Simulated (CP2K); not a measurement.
# The O K edge of oxazole in the gas phase

Oxazole (C₃H₃NO) as a free molecule: its O 1s excitations, computed by linear-response time-dependent DFT in CP2K (PBE with 45 % exact exchange, aug-cc-pVDZ basis) at a relaxed geometry; the core level is corrected by the GW2X method. Each line is drawn as a Gaussian of 0.5 eV full width. The dashed line marks the ionisation threshold.

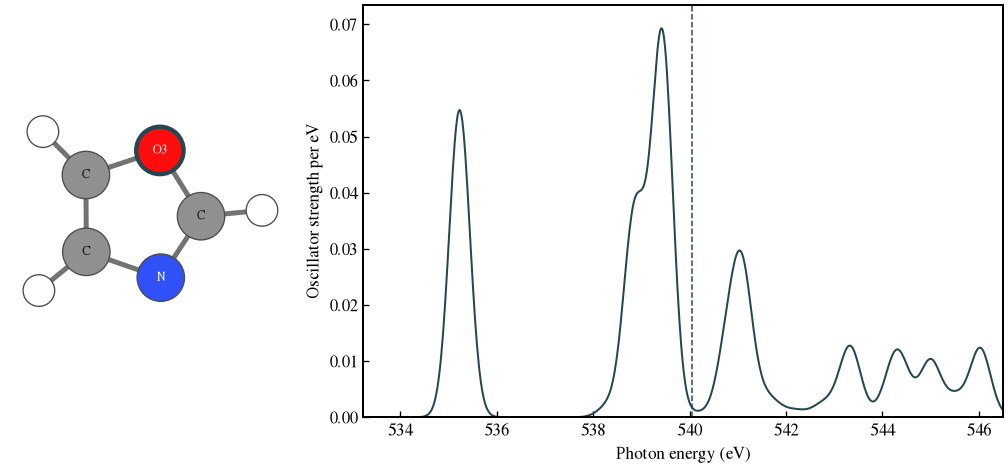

The first maximum lies at 535.2 eV, 4.8 eV below the threshold at 540.1 eV. Vibrations and relativity are left out; lines and thresholds can be off by up to about 3 eV. Past the threshold the finite basis replaces the continuum by separate lines, which shouldn't be read one by one.

Measured cost: 15 s on 2 threads of Arm Neoverse V2, shared host (CP2K, core-level spectrum, PBEh(45%), all-electron, C3H3NO, 8 atoms, basis aug-cc-pVDZ).
